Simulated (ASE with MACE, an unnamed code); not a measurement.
# A vacancy of Ru at several sites of (10-13) twin boundary in hcp Ru with 13 % Mo, 0 of 9 solute atoms at the boundaries (70 atoms), part 4 of 4

At which site of (10-13) twin boundary in hcp Ru with 13 % Mo, 0 of 9 solute atoms at the boundaries (70 atoms) does a vacancy of Ru cost least, and what about the site decides it?

unnamed code; Kohn-Sham DFT, PBE, PAW (set soft_2), plane waves.

The cell: 61 Ru and 9 Mo. The cell is under 6 Å thick along one periodic direction.

So far. Step 12 (Vacancy of Ru, site Ru57): The relaxation converged after 7 steps, 0.214 eV below its start, with a largest force component of 0.027 eV/Å.

**13. Vacancy of Ru, site Ru5**

The site has 11 bonded neighbours (Mo2Ru9) at 2.69 Å on average, in the lower grain. 

Input file input.yaml:

```yaml
crystal:
  lattice:
    - [9.23556, 0.0, 0.0]
    - [2.4124, 4.88741, 0.0]
    - [0.0, 0.0, 22.29655]
  atoms:
    [... atom lines 1 to 1 left out ...]
    - { symbol: Ru, position: [0.94246, 0.2932, 0.05172] }
    - { symbol: Ru, position: [0.48959, 0.13207, 0.05724] }
    - { symbol: Ru, position: [0.19298, 0.35458, 0.09866] }
    - { symbol: Ru, position: [0.43171, 0.426, 0.15689] }
    - { symbol: Mo, position: [0.97712, 0.26594, 0.16812] }
    - { symbol: Ru, position: [0.68021, 0.48768, 0.21348] }
    - { symbol: Ru, position: [0.22045, 0.33441, 0.22214] }
    [... atom lines 9 to 69 left out ...]
kpoints:
  mp_grid: { grid: [2, 3, 1] }
hamiltonian:
  xc: pbe
scf:
  occupations: { method: fermi_dirac, width: 0.1 }
output:
  forces: true
  eigenvalues: true
relax:
  f_tol: 0.05
  max_steps: 90
```

Command:

```sh
$ dft run input.yaml --threads 6 --pin off --max-ram 102400MiB --backend cuda --events-out ev --progress --plain --runs-dir out
```

Numbers of over 12 decimals in the logs are rounded to 6 here.

The log of the run:

```text
[...]
GPU FFT provider: cuFFT
GPU libraries: cuBLAS 13.8.2, cuFFT 12.4.0, cuSOLVER 12.3.4
Crystal: 69 atoms, lattice volume = 1006.421 Å³
Basis set: ecut = 420 eV, 19611 PW (Γ), exchange–correlation on 128×80×300 points (8 copies of the dense FFT grid, shifted against one another)
Bands: 652, of which v1, the nominal top of the filled ones, is band 543 counted from 1 (542 counted from 0)
Symmetry: 1 space group operations
[...]
k-points: 4 of 6 (time reversal used)
[...]
GPU buffer pool allocated for 384000 grid points (all kernels)
[...]
SCF iter   1: F=—  HF=-397316.697341 eV  |F-HF|=—  |Δ(HF+E_count)|=         —  Δρ=1.37e-2  dr2=2.93e1  ethr=1.77e-3  ⟨swp⟩=5.0  Hψ=8398  notcnv=0  defer=2
[...]
SCF iter   5: F=—  HF=-397316.497588 eV  |F-HF|=—  |Δ(HF+E_count)|=   3.09e-3  Δρ=1.03e-4  dr2=9.30e-4  ethr=1.94e-6  ⟨swp⟩=2.0  Hψ=3419  notcnv=0  defer=3
SCF iter   6: F=-397316.497511 eV  HF=-397316.497549 eV  |F-HF|=3.83e-5  |Δ(HF+E_count)|=   3.84e-5  Δρ=4.42e-5  dr2=5.74e-5  ethr=5.76e-9  ⟨swp⟩=7.2  Hψ=10670  notcnv=0
SCF 1 converged in 6 iterations: F = -397316.497511 eV  dr2 = 5.74e-5
[...]
relax step   1: F+E_penalty+E_count = -397316.49751095 eV  Δ(F+E_penalty+E_count) = +0.000e0 eV  max|allowed force component| = 5.489e-1 eV/Å  Δτ_max = 0.0000 Å  (6 SCF iters, dr2 threshold 6.25e-5 eV, accepted)
[...]
relax step   2: F+E_penalty+E_count = -397316.63480092 eV  Δ(F+E_penalty+E_count) = -1.373e-1 eV  max|allowed force component| = 2.986e-1 eV/Å  Δτ_max = 0.0821 Å  (6 SCF iters, dr2 threshold 1.88e-5 eV, accepted)
[...]
relax step   3: F+E_penalty+E_count = -397316.68244312 eV  Δ(F+E_penalty+E_count) = -4.764e-2 eV  max|allowed force component| = 1.262e-1 eV/Å  Δτ_max = 0.0246 Å  (6 SCF iters, dr2 threshold 5.57e-6 eV, accepted)
[...]
relax step   4: F+E_penalty+E_count = -397316.67533129 eV  Δ(F+E_penalty+E_count) = +7.112e-3 eV  max|allowed force component| = 1.955e-1 eV/Å  Δτ_max = 0.0582 Å  (6 SCF iters, dr2 threshold 2.84e-6 eV, rejected (line search))
[...]
relax step   5: F+E_penalty+E_count = -397316.68987723 eV  Δ(F+E_penalty+E_count) = -7.434e-3 eV  max|allowed force component| = 1.563e-2 eV/Å  Δτ_max = 0.0265 Å  (7 SCF iters, accepted)
SCF converged after 7 iterations
Free energy (F): -397316.689877 eV
[...]
Internal energy: -397314.589177 eV  (E = F + TS)
E sigma→0 (E₀):  -397315.639527 eV
Entropy (-TS):   -2.100701 eV (-30.445 meV/atom)
Fermi energy:    21.671282 eV
[...]
Σ components = -397316.689877   (vs F -397316.689877, Δ=0.00e0)
--- Forces (eV/Å), atoms counted from 1 ---
  atom   1  Ru    -0.00103510     0.00414017    -0.00358789
  atom   2  Ru    -0.00968293     0.00583696    -0.00862316
  atom   3  Ru    -0.00506686    -0.00304560    -0.00331325
  atom   4  Ru     0.01562721    -0.01158138    -0.00502860
[...]
atom  69  Ru    -0.00200340     0.00232076     0.00452124
  max |Σ_I F_I| component: 1.55e-5 eV/Å
--- Band table (eV) ---
[...]
--- Relaxed structure (5 steps of the walk, 4 accepted, 0 SCFs on fresh bases) ---
  F+E_penalty+E_count = -397316.68987723 eV   max|allowed force component| = 1.563e-2 eV/Å
  atoms:
    - { symbol: Ru, position: [0.259989, 0.052779, 1.000403] }
    - { symbol: Ru, position: [0.938358, 0.283397, 0.053070] }
    - { symbol: Ru, position: [0.488874, 0.135400, 0.057805] }
    - { symbol: Ru, position: [0.186800, 0.361197, 0.098633] }
[...]
- { symbol: Ru, position: [0.194179, 0.605164, 0.557728] }
```

Run time: 16 s. Hardware: 1 × NVIDIA H100 80GB HBM3 with 6 threads of AMD EPYC 7R13 (Zen 3), shared host; peak memory 1.6 GiB.

That memory is the host's; the program planned 21 GiB on the GPU.

The relaxation converged after 5 steps, 0.192 eV below its start, with a largest force component of 0.016 eV/Å.

**14. The sites compared**

All these cells hold the same atoms, so their energies can be compared with no chemical potential.

```tsv
site	neighbours	mean distance (Å)	atoms within 6 Å	region	distance to the other part (Å; 6 means 6 or more)	energy over the best site (eV)	before relaxation (eV)	gain on relaxing (eV)
Ru37	MoRu8	2.65	58	lower grain	2.3	0.00	0.00	0.23
Ru35	Ru11	2.67	60	upper grain	2.6	0.30	0.29	0.23
Ru47	Mo4Ru8	2.71	57	lower grain	5.2	0.71	0.68	0.21
Ru14	Mo3Ru9	2.71	58	lower grain	4.5	0.76	0.80	0.27
Ru5	Mo2Ru9	2.69	57	lower grain	4.3	0.78	0.74	0.19
Ru67	MoRu11	2.69	58	upper grain	2.6	0.86	0.92	0.30
Ru61	Mo4Ru8	2.72	54	upper grain	6.0	0.88	0.77	0.12
Ru66	Mo2Ru10	2.71	56	upper grain	3.9	0.95	0.88	0.16
Ru57	Ru12	2.70	53	upper grain	2.7	1.07	1.05	0.21
```

Neighbours are those of the relaxed host within 3.18 Å (Ru-Ru), 3.18 Å (Ru-Mo); other pairs aren't counted.

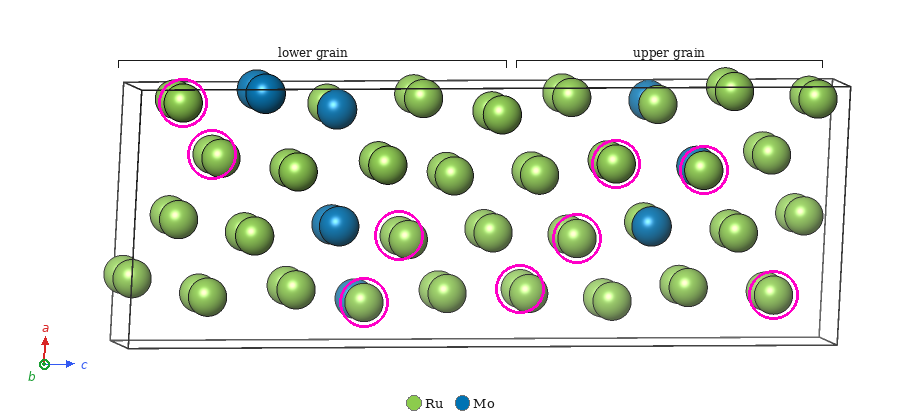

The relaxed cell with the tried sites ringed.

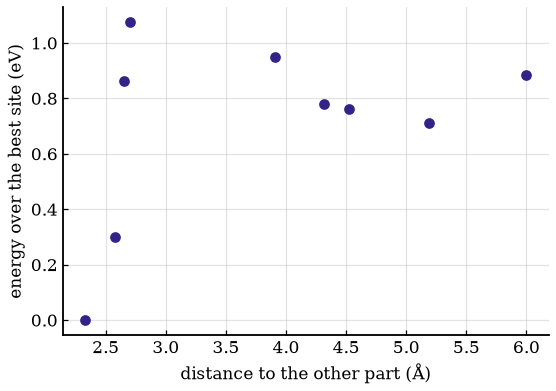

Site energy against the site's surroundings.

**15. Findings**

The cheapest site is Ru37 (9 neighbours, MoRu8, in the lower grain); the dearest, Ru57 (12 neighbours, Ru12, in the upper grain), costs 1.1 eV more. Over 9 sites the energy shows no clear trend with the distance to the other part. Relaxation gains 0.12 to 0.30 eV and leaves the best site the same.

**Limits.** Defects are neutral and interact with their images. Only 9 of the 61 Ru sites were tried; unless symmetry makes the others alike to these, a cheaper one may exist. The host structure and its lattice constant were typed by rule, without a check against the phase diagram.

The DFT runs together took 3 min of wall time.

[Logs are printed without paths, hosts, clocks, repeated set-up lines and the standing remarks that a program may print on its own settings, such as how far it seeks lower states.]

[Hosts, paths, dates, database ids (printed as entryN), source tags and the programs' standing remarks are cut or masked in the printed files.]
